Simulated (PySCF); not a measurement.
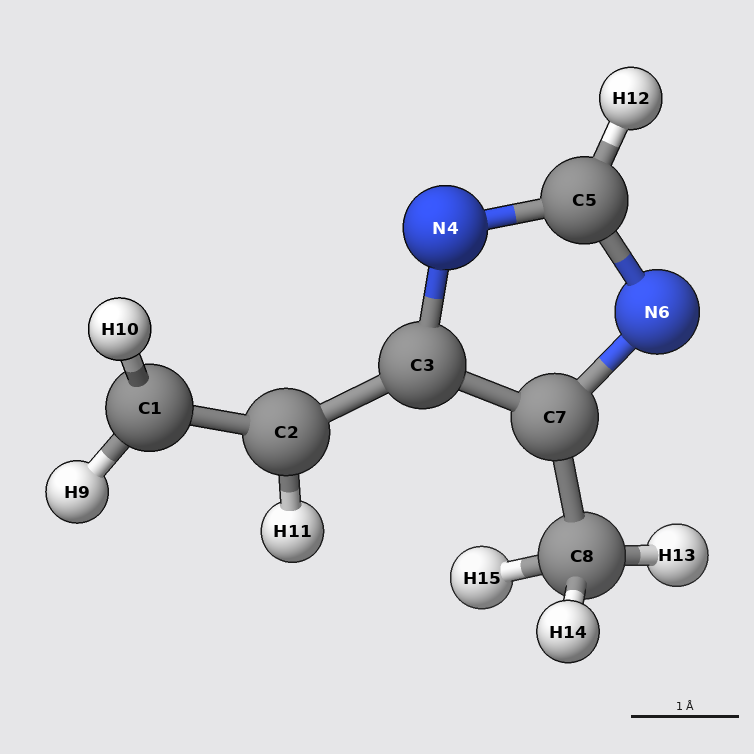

The atoms are numbered. The species has charge −1 and is a spin singlet. Geometry: a frame of a GFN2-xTB molecular-dynamics simulation, not a minimum.

Give these bond angles: C1–C2–C3, C1–C2–H11, C2–C1–H9, C2–C1–H10, C2–C3–N4, C2–C3–C7, C3–C7–N6, N4–C3–C7, N4–C5–N6, N6–C7–C8, C7–C8–H13, C7–C8–H15.

```csv
angle,degrees
C1–C2–C3,136.8
C1–C2–H11,111.7
C2–C1–H9,109.7
C2–C1–H10,125.6
C2–C3–N4,125.4
C2–C3–C7,128.4
C3–C7–N6,109.6
N4–C3–C7,105.8
N4–C5–N6,112.7
N6–C7–C8,123.9
C7–C8–H13,112.9
C7–C8–H15,104.7
```

Run time: the PBE0/pcSseg-1 NMR shielding run behind this (15 atoms in its input) took 14 s of wall time on one thread (processor not recorded).
